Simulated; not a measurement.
# SiC/AlN/Hf: a contact from a semiconductor to a metal, part 4 of 5

Is SiC/AlN/Hf a contact for electrons or for holes? The semiconductor is SiC zinc blende(111), undoped, with its far face capped by hydrogen, and the metal is Hf hcp(0001), with AlN zinc blende(111) between them (whole bilayers). After relaxation the nearest pair at the metal is Hf–Al at 3.23 Å, at a slant. The common net has a side of 3.097 Å, which strains the semiconductor by +0.0 %, the layer between by -0.5 % and the metal by -3.2 %, against typed lattice constants near PBE's. The first steps treat the bulk crystals alone.

PBE DFT, plane waves, PAW files (the session's first sound run).

So far. Step 4 (Relaxing the interfaces): The largest force component on a free atom ends at 0.022 eV/Å. At one or more of this run's solves the program warned of density in the dipole ramp over its bound, where dipole, forces and levels can be off. Step 5 (The contact's transmission, atomic planes in the …): The semiconductor's channels close between -1.40 and +0.05 eV.

## (6) The contact's transmission, atomic planes in the barrier 6, gap between the electrodes 10.35 Å

Level of this step: PBE DFT, plane waves, PAW files; ballistic transmission by layer matching between semi-infinite leads.

System of this step: SiC/AlN/Hf. The cell holds 39 atoms: 10 C, 10 Si, 3 N, 3 Al, 12 Hf and 1 H. Its edges and angles: a = 3.097 Å, b = 3.097 Å, c = 91.332 Å, α = 90.0°, β = 90.0°, γ = 120.0°. Regions: left electrode, 20 atoms (10 C and 10 Si); barrier, 6 atoms (3 N and 3 Al); right electrode, 12 atoms (12 Hf). Vacuum lies along c.

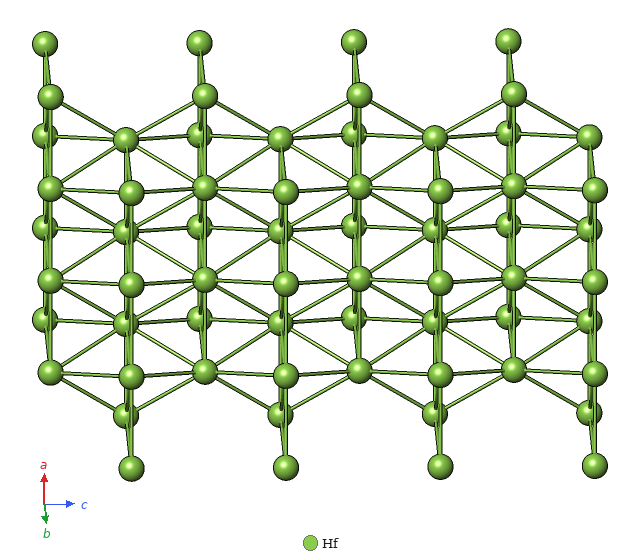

The cell of this step (carbon teal, silicon orange, nitrogen purple, aluminium red, hafnium green, hydrogen grey). Drawn is a stretch of 18 Å of the 63 Å that the atoms span along c, seen along the normal of the ac plane, with neighbouring cells across it.

A thicker layer between them.

The input, input.yaml:

```yaml
crystal:
  lattice:
    - [3.097, 0.0, 0.0]
    - [-1.5485, 2.6820806755, 0.0]
    - [0.0, 0.0, 91.3320571183]
  atoms:
    - { symbol: C, position: [0.66666667, 0.33333333, 0.1653307773] }
    - { symbol: Si, position: [0.0, 0.0, 0.1722517792] }
    - { symbol: C, position: [0.0, 0.0, 0.1930173587] }
    - { symbol: Si, position: [0.33333333, 0.66666667, 0.1999383605] }
    - { symbol: C, position: [0.33333333, 0.66666667, 0.2207039401] }
    - { symbol: Si, position: [0.66666667, 0.33333333, 0.2276249419] }
    - { symbol: C, position: [0.66666667, 0.33333333, 0.2483905214] }
    - { symbol: Si, position: [0.0, 0.0, 0.2553115233] }
    - { symbol: C, position: [0.0, 0.0, 0.2760771028] }
    - { symbol: Si, position: [0.33333333, 0.66666667, 0.2829981047] }
    - { symbol: C, position: [0.33333333, 0.66666667, 0.3037636842] }
    - { symbol: Si, position: [0.66666667, 0.33333333, 0.310684686] }
    - { symbol: C, position: [0.66666667, 0.33333333, 0.3314502655] }
    - { symbol: Si, position: [0.0, 0.0, 0.3383712674] }
    - { symbol: C, position: [0.0, 0.0, 0.3591368469] }
    - { symbol: Si, position: [0.33333333, 0.66666667, 0.3660578488] }
    - { symbol: C, position: [0.33333333, 0.66666667, 0.3868234283] }
    - { symbol: Si, position: [0.66666667, 0.33333333, 0.3937444301] }
    - { symbol: C, position: [0.66666667, 0.33333333, 0.4146510709] }
    - { symbol: Si, position: [0.0, 0.0, 0.4211907101] }
    - { symbol: "N", position: [0.0, 0.0, 0.4409070041] }
    - { symbol: Al, position: [0.33333333, 0.66666667, 0.4485309988] }
    - { symbol: "N", position: [0.33333333, 0.66666667, 0.4688662678] }
    - { symbol: Al, position: [0.66666667, 0.33333333, 0.4765228782] }
    - { symbol: "N", position: [0.66666667, 0.33333333, 0.4969302757] }
    - { symbol: Al, position: [0.0, 0.0, 0.5050582909] }
    - { symbol: Hf, position: [0.33333333, 0.66666667, 0.5345532297] }
    - { symbol: Hf, position: [0.66666667, 0.33333333, 0.5618777062] }
    - { symbol: Hf, position: [0.33333333, 0.66666667, 0.590560288] }
    - { symbol: Hf, position: [0.66666667, 0.33333333, 0.6190217211] }
    - { symbol: Hf, position: [0.33333333, 0.66666667, 0.6474831543] }
    - { symbol: Hf, position: [0.66666667, 0.33333333, 0.6759445875] }
    - { symbol: Hf, position: [0.33333333, 0.66666667, 0.7044060207] }
    - { symbol: Hf, position: [0.66666667, 0.33333333, 0.7328674538] }
    - { symbol: Hf, position: [0.33333333, 0.66666667, 0.761328887] }
    - { symbol: Hf, position: [0.66666667, 0.33333333, 0.7897903202] }
    - { symbol: Hf, position: [0.33333333, 0.66666667, 0.8182517534] }
    - { symbol: Hf, position: [0.66666667, 0.33333333, 0.8467131866] }
    - { symbol: H, position: [0.66666667, 0.33333333, 0.1532868134] }
kpoints:
  mp_grid: { grid: [12, 12, 1] }
scf:
  occupations: { method: fermi_dirac, width: 0.1 }
  max_iter: 150
hamiltonian:
  xc: pbe
efield:
  axis: 3
  dipole_correction: true
output:
  transmission:
    kmesh: [18, 18]
    e_range: [-2.5, 2.5]
    de: 0.05
    leads: [[8, 10], [32, 34]]
  dos: { projected: true, e_range: [-6, 5], de: 0.05 }
  write_potential: true
  write_density: true
  volumetric_format: npy
```

The run is started by

```sh
dft run input.yaml --threads 4 --pin off --max-ram 12288MiB --backend cpu --events-out ev --progress --plain --runs-dir out
```

Numbers of over 12 decimals in the logs are rounded to 6 here.

Log:

```text
[...]
Crystal: 39 atoms, lattice volume = 758.641 Å³
Basis set: ecut = 420 eV, 14741 PW (Γ)
Bands: 251, of which v1, the nominal top of the filled ones, is band 209 counted from 1 (208 counted from 0)
Symmetry: 6 space group operations
[...]
k-points: 19 of 144 (time reversal used)
[...]
SCF iter   1: F=—  HF=-200316.034417 eV  |F-HF|=—  |Δ(HF+E_count)|=         —  Δρ=1.43e-2  dr2=9.06e2  ethr=1.77e-3  p=-0.016 e·Å  D=-3.80e-3 V/Å  ΔV_dip=0.35 eV  dr2_dipole=7.12e2  V_vac-E_F(+/−)=4.54/4.19 eV  ⟨swp⟩=7.3  Hψ=21140  notcnv=0  defer=128
[...]
SCF iter  19: F=-200314.557282 eV  HF=-200314.557282 eV  |F-HF|=1.28e-7  |Δ(HF+E_count)|=   1.92e-8  Δρ=8.40e-7  dr2=9.67e-8  ethr=2.40e-11  p=-0.071 e·Å  D=-1.70e-2 V/Å  ΔV_dip=1.55 eV  dr2_dipole=3.86e-8  V_vac-E_F(+/−)=4.43/2.87 eV  ⟨swp⟩=18.3  Hψ=20013  notcnv=0
SCF 1 converged in 19 iterations: F = -200314.557282 eV  dr2 = 9.67e-8
[...]
transmission: 245 of 2442 steps passed
transmission: 489 of 2442 steps passed
[...]
transmission: 2442 of 2442 steps passed
[...]
SCF converged after 19 iterations
Free energy (F): -200314.557282 eV
[...]
Internal energy: -200314.141361 eV  (E = F + TS)
E sigma→0 (E₀):  -200314.349322 eV
Entropy (-TS):   -0.415921 eV (-10.665 meV/atom)
Fermi energy:    9.828552 eV
Dipole field:    D = -0.016876 V/Å  (p = -0.070755 e·Å, saw-weighted, corrected)
Work function:   Φ+ = 4.4229 eV   Φ− = 2.8815 eV
[...]
--- Band table (eV; the first three rows and the last of 19) ---
  k-point 0: bands = [... 205 lower, 10.3010, 10.5132, 10.6664, 10.7456, 11.0754, 11.0754, 11.0832, 11.0832, ... 38 higher]
  k-point 1: bands = [... 205 lower, 10.2983, 10.4607, 10.5004, 10.5323, 10.8041, 10.8332, 10.9023, 10.9465, ... 38 higher]
  k-point 2: bands = [... 205 lower, 9.9607, 9.9942, 10.0581, 10.1701, 10.2939, 10.3520, 10.4904, 10.6570, ... 38 higher]
  k-point 18: bands = [... 205 lower, 8.6104, 8.7500, 8.9055, 9.7429, 9.7486, 9.7871, 9.8050, 9.8657, ... 38 higher]
--- Transmission ---
  basis      : 73 plane waves across, 66 finite elements along
  points     : 37, standing for a mesh of 18 x 18
[...]
channels       : 0.000000e0 a spin
[...]
slowest decay  : 0.0135 /Å at (0.5000, 0.0000)
[...]
channels       : 6.296296e-1 a spin
[...]
slowest decay  : 0.0570 /Å at (0.2222, 0.0000)
  junction   : crystal 0 to crystal 1, 26.48 to 62.34 Å
    transmission   : 0.000000e0 a spin
[...]
```

Run time: 8.5 min. Hardware: 4 threads of Arm Neoverse V1, shared host; peak memory 6.1 GiB; 33 min of CPU time.

Numbers from this step:

| Item | Value |
| --- | --- |
| free energy | -200314.5573 eV |
| Fermi energy | 9.829 eV |
| potential step in the lower lead | 43.6 meV |
| potential step in the upper lead | 32.9 meV |
| work function, upper face | 4.423 eV |
| work function, lower face | 2.882 eV |
| dipole moment | -0.07075 e·Å |
| dipole field | -0.01688 V/Å |

One spin. Transmission, zone mean against energy, zero at the Fermi level:

| energy (eV) | transmission, zone mean |
| --- | --- |
| -2.5000 | 0.00122 |
| -2.2500 | 1.8e-4 |
| -2.0000 | 2.8e-5 |
| -1.7500 | 0 |
| -1.5000 | 0 |
| -1.2500 | 0 |
| -1.0000 | 0 |
| -0.7500 | 0 |
| -0.5000 | 0 |
| -0.2500 | 0 |
| 0.0000 | 0 |
| 0.2500 | 0 |
| 0.5000 | 0 |
| 0.7500 | 0.0352 |
| 1.0000 | 0.120 |
| 1.1000 | 0.0985 |
| 1.2500 | 0.0586 |
| 1.3500 | 0.0690 |
| 1.5000 | 0.0411 |
| 1.7500 | 0.0438 |
| 2.0000 | 0.0540 |
| 2.2500 | 0.0565 |
| 2.3500 | 0.0679 |
| 2.5000 | 0.0533 |

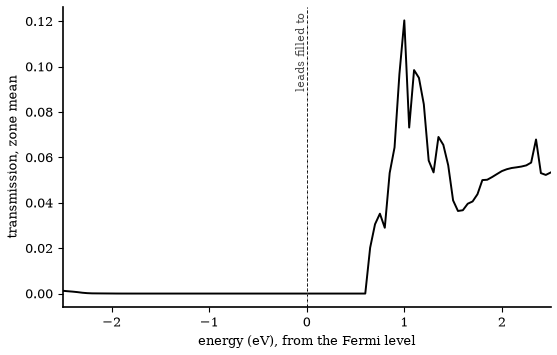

Transmission, zone mean, plotted against energy.

One spin. Open channels, zone mean against energy, zero at the Fermi level:

| energy (eV) | lower lead | upper lead |
| --- | --- | --- |
| -2.5000 | 1.17 | 0.667 |
| -2.2500 | 0.824 | 0.583 |
| -2.0000 | 0.583 | 0.552 |
| -1.7500 | 0.306 | 0.515 |
| -1.5000 | 0.157 | 0.664 |
| -1.2500 | 0 | 0.972 |
| -1.0000 | 0 | 1.25 |
| -0.7500 | 0 | 1.34 |
| -0.5000 | 0 | 0.528 |
| -0.2500 | 0 | 0.414 |
| 0.0000 | 0 | 0.630 |
| 0.2500 | 0.0648 | 1.24 |
| 0.5000 | 0.120 | 1.37 |
| 0.7500 | 0.176 | 1.22 |
| 1.0000 | 0.213 | 1.06 |
| 1.2500 | 0.306 | 0.735 |
| 1.5000 | 0.343 | 0.756 |
| 1.7500 | 0.472 | 0.793 |
| 2.0000 | 0.602 | 0.948 |
| 2.2500 | 0.639 | 1.15 |
| 2.5000 | 0.806 | 1.05 |

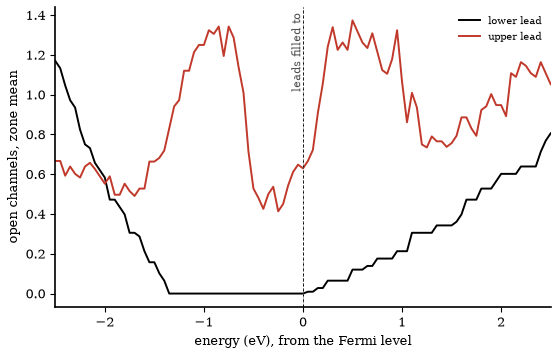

Open channels, zone mean against energy.

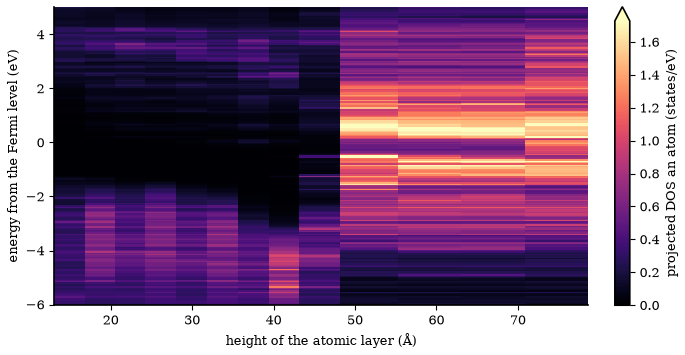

Projected DOS an atom over height of the atomic layer and energy from the Fermi level. Layers: H C Si C Si C Si C Si C Si C Si C Si C Si C Si C Si N Al N Al N Al Hf Hf Hf Hf Hf Hf Hf Hf Hf Hf Hf Hf; projections on atoms miss part of the total, and the computed bands can run out at the top of the range; a column is the mean of 3 neighbouring layers, the last of those left over.

The semiconductor's channels close between -1.40 and +0.05 eV. In the worse lead the potential repeats within 44 meV, which the program flags as too much for a lead, so a field runs through the lead, as a polar stacking gives, or the lead is short.

## (7) The contact's transmission, atomic planes in the barrier 8, gap between the electrodes 12.92 Å

System of this step: SiC/AlN/Hf. The cell holds 41 atoms: 10 C, 10 Si, 4 N, 4 Al, 12 Hf and 1 H. Its edges and angles: a = 3.097 Å, b = 3.097 Å, c = 93.895 Å, α = 90.0°, β = 90.0°, γ = 120.0°. Regions: left electrode, 20 atoms (10 C and 10 Si); barrier, 8 atoms (4 N and 4 Al); right electrode, 12 atoms (12 Hf). Vacuum lies along c.

A thicker layer between them.

The input, input.yaml:

```yaml
crystal:
  lattice:
    - [3.097, 0.0, 0.0]
    - [-1.5485, 2.6820806755, 0.0]
    - [0.0, 0.0, 93.8952006847]
  atoms:
    - { symbol: C, position: [0.66666667, 0.33333333, 0.1608175912] }
    - { symbol: Si, position: [0.0, 0.0, 0.1675496641] }
    - { symbol: C, position: [0.0, 0.0, 0.1877483865] }
    - { symbol: Si, position: [0.33333333, 0.66666667, 0.1944804594] }
    - { symbol: C, position: [0.33333333, 0.66666667, 0.2146791818] }
    - { symbol: Si, position: [0.66666667, 0.33333333, 0.2214112547] }
    - { symbol: C, position: [0.66666667, 0.33333333, 0.2416099772] }
    - { symbol: Si, position: [0.0, 0.0, 0.24834205] }
    - { symbol: C, position: [0.0, 0.0, 0.2685407725] }
    - { symbol: Si, position: [0.33333333, 0.66666667, 0.2752728454] }
    - { symbol: C, position: [0.33333333, 0.66666667, 0.2954715678] }
    - { symbol: Si, position: [0.66666667, 0.33333333, 0.3022036407] }
    - { symbol: C, position: [0.66666667, 0.33333333, 0.3224023631] }
    - { symbol: Si, position: [0.0, 0.0, 0.329134436] }
    - { symbol: C, position: [0.0, 0.0, 0.3493331584] }
    - { symbol: Si, position: [0.33333333, 0.66666667, 0.3560652313] }
    - { symbol: C, position: [0.33333333, 0.66666667, 0.3762639537] }
    - { symbol: Si, position: [0.66666667, 0.33333333, 0.3829960266] }
    - { symbol: C, position: [0.66666667, 0.33333333, 0.4033319596] }
    - { symbol: Si, position: [0.0, 0.0, 0.4096930803] }
    - { symbol: "N", position: [0.0, 0.0, 0.4288711605] }
    - { symbol: Al, position: [0.33333333, 0.66666667, 0.436287036] }
    - { symbol: "N", position: [0.33333333, 0.66666667, 0.4560671945] }
    - { symbol: Al, position: [0.66666667, 0.33333333, 0.4635147954] }
    - { symbol: "N", position: [0.66666667, 0.33333333, 0.4833651133] }
    - { symbol: Al, position: [0.0, 0.0, 0.4908127142] }
    - { symbol: "N", position: [0.0, 0.0, 0.5106630322] }
    - { symbol: Al, position: [0.33333333, 0.66666667, 0.5185691695] }
    - { symbol: Hf, position: [0.66666667, 0.33333333, 0.5472589578] }
    - { symbol: Hf, position: [0.0, 0.0, 0.5738375331] }
    - { symbol: Hf, position: [0.66666667, 0.33333333, 0.60173714] }
    - { symbol: Hf, position: [0.0, 0.0, 0.6294216353] }
    - { symbol: Hf, position: [0.66666667, 0.33333333, 0.6571061305] }
    - { symbol: Hf, position: [0.0, 0.0, 0.6847906258] }
    - { symbol: Hf, position: [0.66666667, 0.33333333, 0.7124751211] }
    - { symbol: Hf, position: [0.0, 0.0, 0.7401596164] }
    - { symbol: Hf, position: [0.66666667, 0.33333333, 0.7678441117] }
    - { symbol: Hf, position: [0.0, 0.0, 0.795528607] }
    - { symbol: Hf, position: [0.66666667, 0.33333333, 0.8232131023] }
    - { symbol: Hf, position: [0.0, 0.0, 0.8508975976] }
    - { symbol: H, position: [0.66666667, 0.33333333, 0.1491024024] }
kpoints:
  mp_grid: { grid: [12, 12, 1] }
scf:
  occupations: { method: fermi_dirac, width: 0.1 }
  max_iter: 150
hamiltonian:
  xc: pbe
efield:
  axis: 3
  dipole_correction: true
output:
  transmission:
    kmesh: [18, 18]
    e_range: [-2.5, 2.5]
    de: 0.05
    leads: [[8, 10], [34, 36]]
  dos: { projected: true, e_range: [-6, 5], de: 0.05 }
  write_potential: true
  write_density: true
  volumetric_format: npy
```

Log:

```text
[...]
Crystal: 41 atoms, lattice volume = 779.931 Å³
Basis set: ecut = 420 eV, 15157 PW (Γ)
Bands: 255, of which v1, the nominal top of the filled ones, is band 213 counted from 1 (212 counted from 0)
Symmetry: 6 space group operations
[...]
k-points: 19 of 144 (time reversal used)
[...]
points     : 37, standing for a mesh of 18 x 18
[...]
channels       : 0.000000e0 a spin
[...]
slowest decay  : 0.0159 /Å at (0.5000, 0.0000)
[...]
channels       : 6.296296e-1 a spin
[...]
slowest decay  : 0.0567 /Å at (0.2222, 0.0000)
  junction   : crystal 0 to crystal 1, 26.48 to 63.70 Å
    transmission   : 0.000000e0 a spin
[...]
[key lines of the parts left out:]
SCF converged after 20 iterations
Free energy (F): -201238.726121 eV
Fermi energy:    9.823614 eV
Dipole field:    D = -0.016614 V/Å  (p = -0.071611 e·Å, saw-weighted, corrected)
Work function:   Φ+ = 4.4331 eV   Φ− = 2.8731 eV
```

The job ended after 9.3 min (4 threads; peak memory 6.4 GiB; 36 min of CPU time).

The semiconductor's channels close between -1.40 and +0.05 eV. In the worse lead the potential repeats within 43 meV, which the program flags as too much for a lead, so a field runs through the lead, as a polar stacking gives, or the lead is short.

## (8) Comparing the runs

Times are for 4 threads of Arm Neoverse V1, shared host. The runs compared:

| no. | gap between the electrodes (Å) | potential step in the lower lead (meV) | time | memory (GiB) |
| --- | --- | --- | --- | --- |
| 1 | 7.79 | 43.4 | 8.1 min | 5.8 |
| 2 | 10.35 | 43.6 | 8.5 min | 6.1 |
| 3 | 12.92 | 43.1 | 9.3 min | 6.4 |

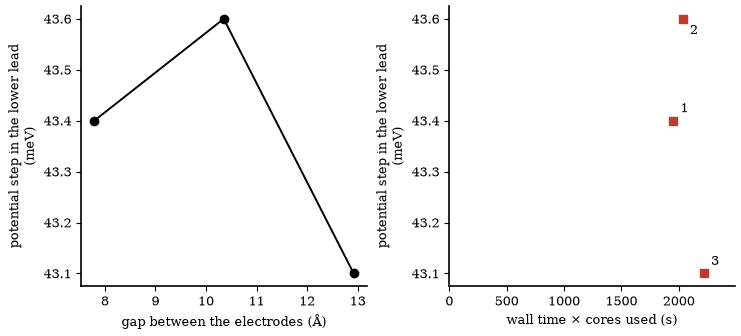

The series as plots; the last panel sets the first result against cost, with the runs numbered as in the table.

The runs together. The transmission, zone mean by energy, zero at the Fermi level:

| energy (eV) | 7.79 | 10.35 | 12.92 |
| --- | --- | --- | --- |
| -2.400 | 0.00629 | 8.6e-4 | 1.5e-4 |
| -2.200 | 0.00104 | 9.2e-5 | 1.9e-5 |
| -2.000 | 2.8e-4 | 2.8e-5 | 3.4e-6 |
| -1.800 | 1.6e-5 | 1.6e-6 | 2.0e-7 |
| -1.600 | 0 | 0 | 0 |
| -1.400 | 0 | 0 | 0 |
| -1.200 | 0 | 0 | 0 |
| -1.000 | 0 | 0 | 0 |
| -0.800 | 0 | 0 | 0 |
| -0.600 | 0 | 0 | 0 |
| -0.400 | 0 | 0 | 0 |
| -0.200 | 0 | 0 | 0 |
| 0.000 | 0 | 0 | 0 |
| 0.200 | 0 | 0 | 0 |
| 0.400 | 0 | 0 | 0 |
| 0.600 | 0 | 0 | 0 |
| 0.800 | 0.0471 | 0.0290 | 0.0193 |
| 1.000 | 0.152 | 0.120 | 0.102 |
| 1.100 | 0.134 | 0.0985 | 0.0950 |
| 1.150 | 0.108 | 0.0950 | 0.106 |
| 1.200 | 0.0839 | 0.0834 | 0.0959 |
| 1.350 | 0.0809 | 0.0690 | 0.0798 |
| 1.400 | 0.0786 | 0.0655 | 0.0781 |
| 1.600 | 0.0449 | 0.0367 | 0.0441 |
| 1.800 | 0.0645 | 0.0500 | 0.0527 |
| 2.000 | 0.0510 | 0.0540 | 0.0525 |
| 2.200 | 0.0389 | 0.0560 | 0.0433 |
| 2.400 | 0.0549 | 0.0531 | 0.0302 |

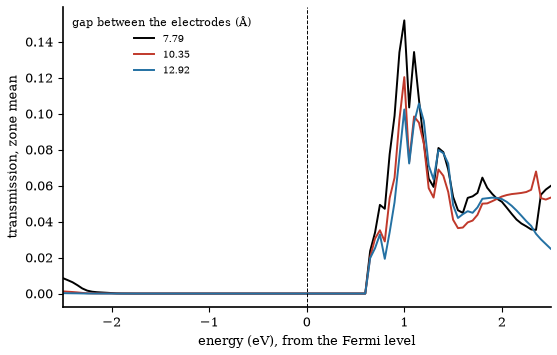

Transmission, zone mean, plotted against energy.

(Part 4 of 5 ends here.)

[Logs are printed without paths, hosts, clocks, repeated set-up lines and the standing remarks that a program may print on its own settings, such as how far it seeks lower states.]

[Hosts, paths, dates, database ids (printed as entryN), source tags and the programs' standing remarks are cut or masked in the printed files.]
